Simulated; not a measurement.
## Nudged elastic band, with input and output: CH₉BOSi (part 1 of 2)

CH₉BOSi, computed with RHF/6-31G*.

It belongs to a series of runs on one base structure; here: band between the two ends. Figures and captions count atoms from 1; the log counts them from 0 in places.

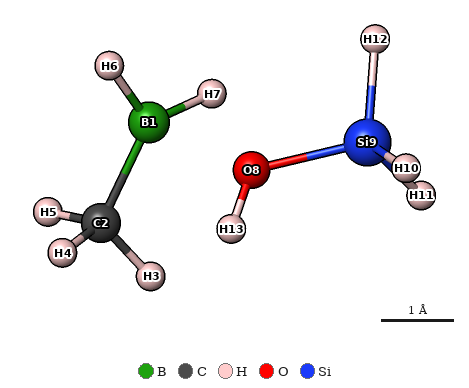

**Figure 1.** The structure as given in the input (ball-and-stick view, seen at a tilt; atoms are numbered from 1 in the order of the input).

**Summary**

- outcome: converged
- highest image above the start: 1.766 eV
- highest image above the end: 3.355 eV
- hardware: 1 thread of AMD EPYC (Zen 3), 32 GiB of memory available, shared host
- wall time: 12 min
- peak memory: 0.17 GiB

Whether the highest image is a saddle point, and of what order, was not checked.

**Input file**
```yaml
crystal:
  periodic: [false, false, false]
  atoms:
    - { symbol: B, position_ang: [0.034734, 0.140458, 0.347757] }
    - { symbol: C, position_ang: [-0.024602, 0.415665, 1.908978] }
    - { symbol: H, position_ang: [-0.926061, 0.040575, 2.386327] }
    - { symbol: H, position_ang: [0.84066, 0.042236, 2.451965] }
    - { symbol: H, position_ang: [-0.028321, 1.498674, 2.048392] }
    - { symbol: H, position_ang: [1.073694, 0.205369, -0.232267] }
    - { symbol: H, position_ang: [-0.967835, 0.189589, -0.301293] }
    - { symbol: O, position_ang: [0.021188, -2.112818, 0.418325] }
    - { symbol: Si, position_ang: [-0.966437, -3.0889, -0.499825] }
    - { symbol: H, position_ang: [-0.494772, -4.483425, -0.398382] }
    - { symbol: H, position_ang: [-2.358467, -3.027847, -0.021862] }
    - { symbol: H, position_ang: [-0.879438, -2.611734, -1.882709] }
    - { symbol: H, position_ang: [0.294057, -2.417543, 1.273493] }
basis:
  gaussian: { orbitals: "6-31G*" }
hamiltonian:
  xc: hf
neb:
  order_check: false
  images: 9
  f_tol: 0.05
  max_iterations: 50
  final_atoms:
    - { symbol: B, position_ang: [-0.02195869, -0.41046061, -1.09034136] }
    - { symbol: C, position_ang: [0.16522295, -0.08033416, 2.98395405] }
    - { symbol: H, position_ang: [-0.80698434, -0.52391036, 3.16646882] }
    - { symbol: H, position_ang: [0.63889608, 0.15155098, 3.93064996] }
    - { symbol: H, position_ang: [0.04505221, 0.83065303, 2.40906668] }
    - { symbol: H, position_ang: [0.98231544, 0.19701615, -1.29328147] }
    - { symbol: H, position_ang: [-1.06204649, 0.15702026, -0.92790971] }
    - { symbol: O, position_ang: [0.0326341, -1.75223368, -1.04906129] }
    - { symbol: Si, position_ang: [-1.05131707, -2.97654074, -0.81608824] }
    - { symbol: H, position_ang: [-0.59216239, -3.80276512, 0.31054856] }
    - { symbol: H, position_ang: [-2.38650324, -2.42581852, -0.52096867] }
    - { symbol: H, position_ang: [-1.11012437, -3.79564537, -2.03686367] }
    - { symbol: H, position_ang: [0.7853758, -0.77823285, 2.43272535] }
  initial_path:
    images:
      - { positions_ang: [[0.034734, 0.140458, 0.347757], [-0.024602, 0.415665, 1.908978], [-0.926061, 0.040575, 2.386327], [0.84066, 0.042236, 2.451965], [-0.028321, 1.498674, 2.048392], [1.073694, 0.205369, -0.232267], [-0.967835, 0.189589, -0.301293], [0.021188, -2.112818, 0.418325], [-0.966437, -3.0889, -0.499825], [-0.494772, -4.483425, -0.398382], [-2.358467, -3.027847, -0.021862], [-0.879438, -2.611734, -1.882709], [0.294057, -2.417543, 1.273493]] }
      - { positions_ang: [[0.0313245, 0.1098843, 0.27535428], [-0.01736571, 0.33520901, 1.91429505], [-0.93950659, -0.02300107, 2.37042077], [0.82618254, -0.10682993, 2.42516127], [0.0285979, 1.40599072, 2.09738256], [1.06894512, 0.15744453, -0.30697148], [-0.97643793, 0.15040929, -0.36355716], [-0.02801956, -2.01223838, 0.44373363], [-0.94974002, -3.04311622, -0.4726281], [-0.41616694, -4.40196179, -0.35028307], [-2.33931683, -3.04070856, -0.00679997], [-0.87500632, -2.58931059, -1.86185878], [0.20490985, -2.1514723, 1.33464999]] }
      - { positions_ang: [[0.02791501, 0.0793106, 0.20295157], [-0.01012943, 0.25475302, 1.91961209], [-0.95295219, -0.08657715, 2.35451454], [0.81170508, -0.25589585, 2.39835753], [0.08551681, 1.31330743, 2.14637312], [1.06419624, 0.10952005, -0.38167596], [-0.98504087, 0.11122959, -0.42582132], [-0.07722711, -1.91165877, 0.46914227], [-0.93304305, -2.99733243, -0.4454312], [-0.33756189, -4.32049859, -0.30218413], [-2.32016666, -3.05357013, 0.00826207], [-0.87057464, -2.56688718, -1.84100855], [0.1157627, -1.8854016, 1.39580698]] }
      - { positions_ang: [[0.02450551, 0.0487369, 0.13054885], [-0.00289314, 0.17429702, 1.92492914], [-0.96639778, -0.15015322, 2.3386083], [0.79722761, -0.40496178, 2.3715538], [0.14243571, 1.22062415, 2.19536369], [1.05944735, 0.06159558, -0.45638045], [-0.9936438, 0.07204988, -0.48808547], [-0.12643467, -1.81107915, 0.4945509], [-0.91634607, -2.95154865, -0.4182343], [-0.25895683, -4.23903538, -0.2540852], [-2.30101649, -3.06643169, 0.0233241], [-0.86614295, -2.54446376, -1.82015833], [0.02661555, -1.6193309, 1.45696396]] }
      - { positions_ang: [[0.02109601, 0.0181632, 0.05814614], [0.00434314, 0.09384103, 1.93024618], [-0.97984337, -0.21372929, 2.32270207], [0.78275015, -0.55402771, 2.34475007], [0.19935461, 1.12794086, 2.24435425], [1.05469847, 0.01367111, -0.53108493], [-1.00224673, 0.03287017, -0.55034963], [-0.17564223, -1.71049953, 0.51995954], [-0.8996491, -2.90576486, -0.3910374], [-0.18035177, -4.15757218, -0.20598626], [-2.28186631, -3.07929325, 0.03838613], [-0.86171127, -2.52204035, -1.79930811], [-0.06253161, -1.3532602, 1.51812095]] }
      - { positions_ang: [[0.01768652, -0.0124105, -0.01425658], [0.01157943, 0.01338504, 1.93556323], [-0.99328897, -0.27730537, 2.30679584], [0.76827269, -0.70309363, 2.31794633], [0.25627352, 1.03525758, 2.29334481], [1.04994959, -0.03425337, -0.60578941], [-1.01084967, -0.00630953, -0.61261379], [-0.22484978, -1.60991992, 0.54536817], [-0.88295212, -2.85998108, -0.3638405], [-0.10174672, -4.07610897, -0.15788733], [-2.26271614, -3.09215482, 0.05344816], [-0.85727959, -2.49961694, -1.77845789], [-0.15167876, -1.0871895, 1.57927794]] }
      - { positions_ang: [[0.00975748, -0.09202052, -0.22947354], [0.04230813, -0.0053588, 2.14524139], [-0.95602804, -0.32662636, 2.47873044], [0.74239737, -0.53216471, 2.64048706], [0.21402926, 0.99433667, 2.31648918], [1.03642276, 0.01200054, -0.74328782], [-1.02108903, 0.02635642, -0.67567297], [-0.17335301, -1.63838267, 0.22648228], [-0.91662511, -2.88329301, -0.45429005], [-0.19982985, -4.0214402, -0.06420015], [-2.28747356, -2.95888756, -0.0614352], [-0.90784854, -2.75882263, -1.83013904], [0.03573215, -1.02539817, 1.74996742]] }
      - { positions_ang: [[0.00182843, -0.17163055, -0.44469049], [0.07303684, -0.02410264, 2.35491956], [-0.91876712, -0.37594736, 2.65066503], [0.71652205, -0.36123579, 2.96302779], [0.171785, 0.95341576, 2.33963356], [1.02289593, 0.05825444, -0.88078623], [-1.0313284, 0.05902238, -0.73873216], [-0.12185623, -1.66684542, -0.09240361], [-0.9502981, -2.90660494, -0.5447396], [-0.29791298, -3.96677143, 0.02948702], [-2.31223098, -2.8256203, -0.17631857], [-0.9584175, -3.01802831, -1.8818202], [0.22314306, -0.96360684, 1.9206569]] }
      - { positions_ang: [[-0.00610061, -0.25124057, -0.65990745], [0.10376554, -0.04284648, 2.56459772], [-0.88150619, -0.42526836, 2.82259963], [0.69064672, -0.19030686, 3.28556851], [0.12954073, 0.91249485, 2.36277793], [1.0093691, 0.10450835, -1.01828465], [-1.04156776, 0.09168834, -0.80179134], [-0.07035945, -1.69530818, -0.4112895], [-0.98397109, -2.92991688, -0.63518915], [-0.39599612, -3.91210266, 0.1231742], [-2.3369884, -2.69235304, -0.29120194], [-1.00898645, -3.277234, -1.93350136], [0.41055397, -0.90181551, 2.09134639]] }
      - { positions_ang: [[-0.01402965, -0.33085059, -0.8751244], [0.13449425, -0.06159032, 2.77427588], [-0.84424527, -0.47458936, 2.99453423], [0.6647714, -0.01937794, 3.60810924], [0.08729647, 0.87157394, 2.38592231], [0.99584227, 0.15076225, -1.15578306], [-1.05180713, 0.1243543, -0.86485053], [-0.01886268, -1.72377093, -0.73017539], [-1.01764408, -2.95322881, -0.72563869], [-0.49407925, -3.85743389, 0.21686138], [-2.36174582, -2.55908578, -0.4060853], [-1.05955541, -3.53643969, -1.98518252], [0.59796489, -0.84002418, 2.26203587]] }
      - { positions_ang: [[-0.02195869, -0.41046061, -1.09034136], [0.16522295, -0.08033416, 2.98395405], [-0.80698434, -0.52391036, 3.16646882], [0.63889608, 0.15155098, 3.93064996], [0.04505221, 0.83065303, 2.40906668], [0.98231544, 0.19701615, -1.29328147], [-1.06204649, 0.15702026, -0.92790971], [0.0326341, -1.75223368, -1.04906129], [-1.05131707, -2.97654074, -0.81608824], [-0.59216239, -3.80276512, 0.31054856], [-2.38650324, -2.42581852, -0.52096867], [-1.11012437, -3.79564537, -2.03686367], [0.7853758, -0.77823285, 2.43272535]] }
```

Launch command:
```bash
dft run input.yaml --threads 1 --pin off --max-ram 2048MiB --backend cpu --events-out ev --progress --plain --runs-dir out
```

**Output**
```
Engine: dft, x86_64-unknown-linux-gnu
Functional definition: HF
  exchange = exact_x
  correlation = 0
945 factors; integrals over basis functions are off by at most 6.7e-4 eV
mean field evaluation 1: about -11740.7883 eV, gradient 3.5e1 eV
mean field evaluation 2: about -11740.8599 eV, gradient 3.5e1 eV
mean field evaluation 4: about -11743.7759 eV, gradient 3.8e0 eV
mean field evaluation 8: about -11743.8195 eV, gradient 1.1e-4 eV
mean field -11743.81953035 eV, -431.5774074935 hartree, gradient 1.4e-5 eV, S^2 0.000000; 0 other end points of the search recorded, 0 dependent functions left out
the calculation of the forces begins
reference -11743.81953035 eV, -431.5774074935 hartree; 21, 21 occupied and 61, 61 virtual orbitals, 945 factors
940 factors; integrals over basis functions are off by at most 9.2e-4 eV
mean field evaluation 16: about -11745.4049 eV, gradient 7.6e-1 eV
mean field -11745.40861399 eV, -431.6358052402 hartree, gradient 1.7e-5 eV, S^2 0.000000; 0 other end points of the search recorded, 0 dependent functions left out
[... from here on the field's lines of each further geometry are left out, up to the last ...]
NEB iter   1: max|band force component| = 7.320e0 eV/Å  barrier→ = 4.5473 eV  barrier← = 6.1364 eV  Δτ_max = 0.2000 Å  (345 SCF iters)
NEB iter   2: max|band force component| = 4.499e0 eV/Å  barrier→ = 2.9537 eV  barrier← = 4.5428 eV  Δτ_max = 0.2000 Å  (267 SCF iters)
NEB iter   3: max|band force component| = 2.502e0 eV/Å  barrier→ = 2.6231 eV  barrier← = 4.2122 eV  Δτ_max = 0.2000 Å  (271 SCF iters)
NEB iter   4: max|band force component| = 4.045e0 eV/Å  barrier→ = 2.2571 eV  barrier← = 3.8462 eV  Δτ_max = 0.1031 Å  (276 SCF iters)
NEB iter   5: max|band force component| = 3.157e0 eV/Å  barrier→ = 2.5383 eV  barrier← = 4.1273 eV  Δτ_max = 0.1006 Å  (274 SCF iters)
NEB iter   6: max|band force component| = 3.014e0 eV/Å  barrier→ = 2.2270 eV  barrier← = 3.8161 eV  Δτ_max = 0.1009 Å  (276 SCF iters)
NEB iter   7: max|band force component| = 2.932e0 eV/Å  barrier→ = 1.5521 eV  barrier← = 3.1412 eV  Δτ_max = 0.1009 Å  (270 SCF iters)
NEB iter   8: max|band force component| = 1.127e0 eV/Å  barrier→ = 1.3014 eV  barrier← = 2.8905 eV  Δτ_max = 0.2000 Å  (272 SCF iters)
NEB iter   9: max|band force component| = 3.740e0 eV/Å  barrier→ = 1.7320 eV  barrier← = 3.3211 eV  Δτ_max = 0.1000 Å  (266 SCF iters)
NEB iter  10: max|band force component| = 1.282e0 eV/Å  barrier→ = 1.6878 eV  barrier← = 3.2769 eV  Δτ_max = 0.2000 Å  (274 SCF iters)
NEB iter  11: max|band force component| = 4.552e0 eV/Å  barrier→ = 1.2250 eV  barrier← = 2.8141 eV  Δτ_max = 0.1021 Å  (270 SCF iters)
NEB iter  12: max|band force component| = 7.609e-1 eV/Å  barrier→ = 0.9908 eV  barrier← = 2.5799 eV  Δτ_max = 0.1535 Å  (265 SCF iters)
NEB iter  13: max|band force component| = 1.513e0 eV/Å  barrier→ = 0.9425 eV  barrier← = 2.5316 eV  CI = image 3  Δτ_max = 0.2000 Å  (273 SCF iters)
NEB iter  14: max|band force component| = 1.929e0 eV/Å  barrier→ = 1.4521 eV  barrier← = 3.0412 eV  CI = image 3  Δτ_max = 0.1622 Å  (272 SCF iters)
NEB iter  15: max|band force component| = 1.058e0 eV/Å  barrier→ = 1.8729 eV  barrier← = 3.4620 eV  CI = image 3  Δτ_max = 0.1492 Å  (265 SCF iters)
NEB iter  16: max|band force component| = 1.593e0 eV/Å  barrier→ = 1.8689 eV  barrier← = 3.4580 eV  CI = image 3  Δτ_max = 0.0747 Å  (269 SCF iters)
NEB iter  17: max|band force component| = 7.655e-1 eV/Å  barrier→ = 1.8859 eV  barrier← = 3.4750 eV  CI = image 3  Δτ_max = 0.1362 Å  (263 SCF iters)
NEB iter  18: max|band force component| = 4.742e-1 eV/Å  barrier→ = 1.8542 eV  barrier← = 3.4433 eV  CI = image 3  Δτ_max = 0.1506 Å  (269 SCF iters)
NEB iter  19: max|band force component| = 8.798e-1 eV/Å  barrier→ = 1.8252 eV  barrier← = 3.4143 eV  CI = image 3  Δτ_max = 0.0774 Å  (272 SCF iters)
NEB iter  20: max|band force component| = 3.629e-1 eV/Å  barrier→ = 1.8128 eV  barrier← = 3.4019 eV  CI = image 3  Δτ_max = 0.1282 Å  (273 SCF iters)
NEB iter  21: max|band force component| = 1.849e-1 eV/Å  barrier→ = 1.7968 eV  barrier← = 3.3859 eV  CI = image 3  Δτ_max = 0.1506 Å  (271 SCF iters)
NEB iter  22: max|band force component| = 1.710e-1 eV/Å  barrier→ = 1.7882 eV  barrier← = 3.3773 eV  CI = image 3  Δτ_max = 0.1268 Å  (266 SCF iters)
NEB iter  23: max|band force component| = 2.793e-1 eV/Å  barrier→ = 1.7818 eV  barrier← = 3.3709 eV  CI = image 3  Δτ_max = 0.0639 Å  (262 SCF iters)
NEB iter  24: max|band force component| = 1.192e-1 eV/Å  barrier→ = 1.7775 eV  barrier← = 3.3665 eV  CI = image 3  Δτ_max = 0.0592 Å  (270 SCF iters)
NEB iter  25: max|band force component| = 9.147e-2 eV/Å  barrier→ = 1.7740 eV  barrier← = 3.3631 eV  CI = image 3  Δτ_max = 0.1259 Å  (272 SCF iters)
NEB iter  26: max|band force component| = 5.554e-1 eV/Å  barrier→ = 1.7720 eV  barrier← = 3.3611 eV  CI = image 3  Δτ_max = 0.0650 Å  (274 SCF iters)
NEB iter  27: max|band force component| = 7.707e-1 eV/Å  barrier→ = 1.7704 eV  barrier← = 3.3595 eV  CI = image 3  Δτ_max = 0.0320 Å  (275 SCF iters)
NEB iter  28: max|band force component| = 1.621e-1 eV/Å  barrier→ = 1.7691 eV  barrier← = 3.3582 eV  CI = image 3  Δτ_max = 0.0639 Å  (275 SCF iters)
NEB iter  29: max|band force component| = 6.612e-2 eV/Å  barrier→ = 1.7681 eV  barrier← = 3.3572 eV  CI = image 3  Δτ_max = 0.0660 Å  (266 SCF iters)
NEB iter  30: max|band force component| = 6.428e-2 eV/Å  barrier→ = 1.7672 eV  barrier← = 3.3563 eV  CI = image 3  Δτ_max = 0.1304 Å  (271 SCF iters)
NEB iter  31: max|band force component| = 5.621e-1 eV/Å  barrier→ = 1.7667 eV  barrier← = 3.3558 eV  CI = image 3  Δτ_max = 0.0623 Å  (262 SCF iters)
NEB iter  32: max|band force component| = 1.365e-1 eV/Å  barrier→ = 1.7664 eV  barrier← = 3.3555 eV  CI = image 3  Δτ_max = 0.0660 Å  (241 SCF iters)
NEB iter  33: max|band force component| = 8.998e-2 eV/Å  barrier→ = 1.7663 eV  barrier← = 3.3554 eV  CI = image 3  Δτ_max = 0.0315 Å  (240 SCF iters)
NEB iter  34: max|band force component| = 3.102e-1 eV/Å  barrier→ = 1.7662 eV  barrier← = 3.3553 eV  CI = image 3  Δτ_max = 0.0158 Å  (247 SCF iters)
NEB iter  35: max|band force component| = 1.436e-1 eV/Å  barrier→ = 1.7661 eV  barrier← = 3.3552 eV  CI = image 3  Δτ_max = 0.0158 Å  (231 SCF iters)
NEB iter  36: max|band force component| = 5.312e-2 eV/Å  barrier→ = 1.7661 eV  barrier← = 3.3552 eV  CI = image 3  Δτ_max = 0.0284 Å  (230 SCF iters)
the calculation of the forces begins
reference -11745.40749280 eV, -431.6357640374 hartree; 21, 21 occupied and 61, 61 virtual orbitals, 940 factors
946 factors; integrals over basis functions are off by at most 1.0e-3 eV
mean field -11742.05342899 eV, -431.5125044657 hartree, gradient 1.1e-5 eV, S^2 0.000000; 1 other end points of the search recorded, 0 dependent functions left out
the calculation of the forces begins
reference -11742.05342899 eV, -431.5125044657 hartree; 21, 21 occupied and 61, 61 virtual orbitals, 946 factors
NEB iter  37: max|band force component| = 1.719e-2 eV/Å  barrier→ = 1.7661 eV  barrier← = 3.3552 eV  CI = image 3  Δτ_max = 0.0000 Å  (517 SCF iters)
```
